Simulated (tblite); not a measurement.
**Run report: C2H8N2, geometry relaxation**

- system: C2H8N2 (Ethylenediamine), SMILES NCCN
- method: GFN2-xTB geometry optimisation, gas phase (tblite 0.8.0)

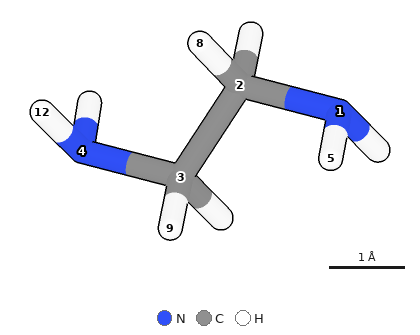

The starting structure (stick view, seen at a tilt; atoms are numbered from 1 in the order of the input). Bond lengths as drawn: C–C 1.52 Å, C–H 1.09 to 1.10 Å, C–N 1.47 Å and H–N 1.01 to 1.04 Å.

**Input file**
```
{"job": {"xc": "GFN2-xTB", "basis": "xTB", "kind": "relax"}, "charge": 0, "multiplicity": 1}
N      1.895000    -0.110300     0.123900
C      0.499700     0.038400     0.568500
C     -0.496300    -0.037800    -0.578500
N     -1.888100     0.114600    -0.136900
H      1.992700    -0.993800    -0.363900
H      2.093000     0.620500    -0.559300
H      0.406000     0.993000     1.100900
H      0.298700    -0.753400     1.309700
H     -0.401300    -0.993500    -1.107000
H     -0.297600     0.756600    -1.304500
H     -1.997800     0.989900     0.366200
H     -2.102700    -0.624800     0.554900
```

The first line tells a small driver script what to run in tblite; the rest is the geometry in Å.

Run on 1 CPU thread, shared host.

Run as:
```bash
OMP_NUM_THREADS=1 python <driver script> task.json out
```

**Output**
```
step      E/eV     max force
  0    -385.63368    0.866
  1    -385.65612    0.243
  2    -385.65970    0.158
  3    -385.66235    0.132
  4    -385.66587    0.136
  5    -385.66757    0.114
  6    -385.66859    0.095
  7    -385.66948    0.094
  8    -385.67041    0.086
  9    -385.67121    0.070
 10    -385.67187    0.084
 11    -385.67237    0.067
 12    -385.67265    0.037
 13    -385.67265    0.037
 14    -385.67272    0.023
 15    -385.67277    0.018
 16    -385.67279    0.013
 17    -385.67280    0.004
 18    -385.67280    0.004
 19    -385.67280    0.004
```

**Trajectory as extended XYZ (Å, eV, eV/Å), 9 of the 12 frames kept, from step=0 to step=19**
```
12
Properties=species:S:1:pos:R:3:forces:R:3 step=0 energy=-385.63368
N     1.8950   -0.1103    0.1239   -0.4310   0.2970   0.1040
C     0.4997    0.0384    0.5685    0.7910  -0.2540   0.2430
C    -0.4963   -0.0378   -0.5785   -0.7560   0.1600   0.0260
N    -1.8881    0.1146   -0.1369    0.0990  -0.6630   0.3570
H     1.9927   -0.9938   -0.3639    0.0260  -0.0900   0.0230
H     2.0930    0.6205   -0.5593    0.0410  -0.0840   0.1420
H     0.4060    0.9930    1.1009    0.0750  -0.0010  -0.1560
H     0.2987   -0.7534    1.3097    0.0540   0.0790  -0.2340
H    -0.4013   -0.9935   -1.1070   -0.0860   0.0090   0.1140
H    -0.2976    0.7566   -1.3045    0.0070   0.0520   0.0190
H    -1.9978    0.9899    0.3662    0.0610   0.0850  -0.1050
H    -2.1027   -0.6248    0.5549    0.1190   0.4090  -0.5310
12
Properties=species:S:1:pos:R:3:forces:R:3 step=1 energy=-385.65612
N     1.8889   -0.1061    0.1254   -0.0360  -0.0830  -0.0520
C     0.5109    0.0347    0.5720    0.1480   0.0120  -0.0010
C    -0.5071   -0.0356   -0.5781   -0.2150  -0.0100   0.1130
N    -1.8867    0.1051   -0.1318    0.0210   0.1630   0.0530
H     1.9931   -0.9951   -0.3636    0.0110   0.1000   0.1390
H     2.0935    0.6193   -0.5573    0.0320   0.0160   0.0810
H     0.4071    0.9930    1.0986    0.0980  -0.0280  -0.1260
H     0.2995   -0.7523    1.3064    0.0690  -0.0410  -0.1090
H    -0.4026   -0.9934   -1.1053   -0.1040   0.0500   0.1140
H    -0.2975    0.7574   -1.3043   -0.0570   0.0400   0.0530
H    -1.9969    0.9911    0.3647    0.0380  -0.1260  -0.1990
H    -2.1010   -0.6189    0.5473   -0.0050  -0.0940  -0.0650
12
Properties=species:S:1:pos:R:3:forces:R:3 step=5 energy=-385.66757
N     1.8897   -0.1062    0.1248    0.0410   0.0110   0.0280
C     0.5178    0.0338    0.5682   -0.0300   0.0020   0.0040
C    -0.5181   -0.0322   -0.5689    0.0570  -0.0120  -0.0520
N    -1.8910    0.1057   -0.1302   -0.0310  -0.0320  -0.0200
H     1.9981   -0.9950   -0.3510    0.0670  -0.0520  -0.0210
H     2.1011    0.6238   -0.5474    0.0630   0.0210  -0.0130
H     0.4236    0.9937    1.0837    0.0310   0.0470   0.0370
H     0.3112   -0.7600    1.2928    0.0260  -0.0230   0.0170
H    -0.4207   -0.9892   -1.0890   -0.0330  -0.0680  -0.0220
H    -0.3089    0.7614   -1.2935   -0.0370   0.0380  -0.0050
H    -1.9969    0.9933    0.3479   -0.0930   0.0480   0.0440
H    -2.1047   -0.6296    0.5367   -0.0620   0.0190   0.0040
12
Properties=species:S:1:pos:R:3:forces:R:3 step=6 energy=-385.66859
N     1.8912   -0.1060    0.1254    0.0190  -0.0060  -0.0030
C     0.5175    0.0339    0.5675    0.0320   0.0050   0.0160
C    -0.5179   -0.0320   -0.5688   -0.0150  -0.0180  -0.0320
N    -1.8926    0.1052   -0.1307   -0.0010   0.0110   0.0050
H     2.0007   -0.9964   -0.3495    0.0640  -0.0050  -0.0090
H     2.1039    0.6251   -0.5462    0.0550  -0.0090   0.0000
H     0.4270    0.9950    1.0823    0.0120   0.0220   0.0390
H     0.3138   -0.7620    1.2912    0.0130  -0.0010   0.0190
H    -0.4244   -0.9902   -1.0870   -0.0100  -0.0590  -0.0380
H    -0.3117    0.7630   -1.2919   -0.0210   0.0320  -0.0240
H    -1.9993    0.9949    0.3464   -0.0900  -0.0150   0.0270
H    -2.1070   -0.6311    0.5353   -0.0570   0.0430   0.0000
12
Properties=species:S:1:pos:R:3:forces:R:3 step=10 energy=-385.67187
N     1.8983   -0.1069    0.1253    0.0060   0.0020   0.0000
C     0.5233    0.0344    0.5657   -0.0040  -0.0110  -0.0290
C    -0.5216   -0.0332   -0.5700   -0.0070   0.0180   0.0400
N    -1.8972    0.1068   -0.1310   -0.0170  -0.0020   0.0020
H     2.0189   -0.9980   -0.3462    0.0180   0.0140  -0.0020
H     2.1217    0.6250   -0.5419    0.0230  -0.0130  -0.0010
H     0.4378    0.9974    1.0835   -0.0100  -0.0580  -0.0160
H     0.3231   -0.7641    1.2893    0.0000   0.0390   0.0000
H    -0.4358   -0.9972   -1.0868    0.0120   0.0830   0.0090
H    -0.3228    0.7681   -1.2912    0.0050  -0.0630  -0.0040
H    -2.0208    0.9948    0.3455   -0.0060  -0.0040  -0.0060
H    -2.1236   -0.6277    0.5318   -0.0210  -0.0050   0.0080
12
Properties=species:S:1:pos:R:3:forces:R:3 step=12 energy=-385.67265
N     1.9004   -0.1072    0.1251    0.0110   0.0090   0.0080
C     0.5254    0.0337    0.5636   -0.0280  -0.0070  -0.0060
C    -0.5239   -0.0324   -0.5677    0.0200   0.0120   0.0040
N    -1.8994    0.1073   -0.1306   -0.0260  -0.0210   0.0000
H     2.0256   -0.9971   -0.3456    0.0080  -0.0220  -0.0100
H     2.1284    0.6237   -0.5408    0.0130   0.0130  -0.0100
H     0.4397    0.9940    1.0833   -0.0050  -0.0010  -0.0060
H     0.3255   -0.7617    1.2891   -0.0020  -0.0050   0.0070
H    -0.4376   -0.9938   -1.0869    0.0060   0.0300   0.0060
H    -0.3252    0.7653   -1.2919    0.0060  -0.0200  -0.0040
H    -2.0277    0.9939    0.3451    0.0060   0.0360   0.0020
H    -2.1299   -0.6263    0.5313   -0.0100  -0.0250   0.0090
12
Properties=species:S:1:pos:R:3:forces:R:3 step=13 energy=-385.67265
N     1.9004   -0.1072    0.1251    0.0110   0.0090   0.0080
C     0.5254    0.0337    0.5636   -0.0280  -0.0070  -0.0060
C    -0.5239   -0.0324   -0.5677    0.0200   0.0120   0.0040
N    -1.8994    0.1073   -0.1306   -0.0260  -0.0210   0.0000
H     2.0256   -0.9971   -0.3456    0.0080  -0.0220  -0.0100
H     2.1284    0.6237   -0.5408    0.0130   0.0130  -0.0100
H     0.4397    0.9940    1.0833   -0.0050  -0.0010  -0.0060
H     0.3255   -0.7617    1.2891   -0.0020  -0.0050   0.0070
H    -0.4376   -0.9938   -1.0869    0.0060   0.0300   0.0060
H    -0.3252    0.7653   -1.2919    0.0060  -0.0200  -0.0040
H    -2.0277    0.9939    0.3451    0.0060   0.0360   0.0020
H    -2.1299   -0.6263    0.5313   -0.0100  -0.0250   0.0090
12
Properties=species:S:1:pos:R:3:forces:R:3 step=17 energy=-385.67280
N     1.9007   -0.1071    0.1248   -0.0030  -0.0010  -0.0020
C     0.5248    0.0334    0.5635    0.0020   0.0010   0.0000
C    -0.5241   -0.0318   -0.5671   -0.0020  -0.0010   0.0000
N    -1.9006    0.1068   -0.1299    0.0030   0.0010   0.0030
H     2.0262   -0.9977   -0.3458    0.0030   0.0020   0.0000
H     2.1294    0.6241   -0.5411    0.0030  -0.0020   0.0020
H     0.4391    0.9939    1.0827   -0.0020   0.0000   0.0000
H     0.3252   -0.7620    1.2895    0.0000   0.0010  -0.0010
H    -0.4370   -0.9918   -1.0868    0.0020  -0.0010  -0.0020
H    -0.3246    0.7642   -1.2924   -0.0010   0.0000   0.0010
H    -2.0272    0.9952    0.3446   -0.0020  -0.0020   0.0000
H    -2.1307   -0.6278    0.5318   -0.0030   0.0030   0.0010
12
Properties=species:S:1:pos:R:3:forces:R:3 step=19 energy=-385.67280
N     1.9005   -0.1072    0.1247    0.0020   0.0000   0.0020
C     0.5248    0.0334    0.5635   -0.0020   0.0000  -0.0020
C    -0.5242   -0.0318   -0.5671    0.0030  -0.0010  -0.0010
N    -1.9005    0.1068   -0.1297   -0.0010  -0.0010  -0.0010
H     2.0264   -0.9977   -0.3458    0.0020  -0.0010  -0.0010
H     2.1297    0.6240   -0.5410    0.0030   0.0010   0.0000
H     0.4390    0.9939    1.0827   -0.0010   0.0000   0.0000
H     0.3252   -0.7619    1.2895    0.0010   0.0000   0.0000
H    -0.4369   -0.9918   -1.0869    0.0000  -0.0010  -0.0010
H    -0.3247    0.7641   -1.2924   -0.0020   0.0000   0.0010
H    -2.0273    0.9952    0.3446   -0.0020   0.0010   0.0010
H    -2.1309   -0.6277    0.5319   -0.0030   0.0010   0.0020
```

**Key numbers**

```tsv
quantity	value
outcome	converged
total energy	−385.6728 eV
peak memory	0.18 GiB
```

The GFN2-xTB geometry optimisation behind this (12 atoms in its input) needed 0.04 s (wall time) on one thread of Arm Neoverse V2. The machine was shared, so the time is rough.
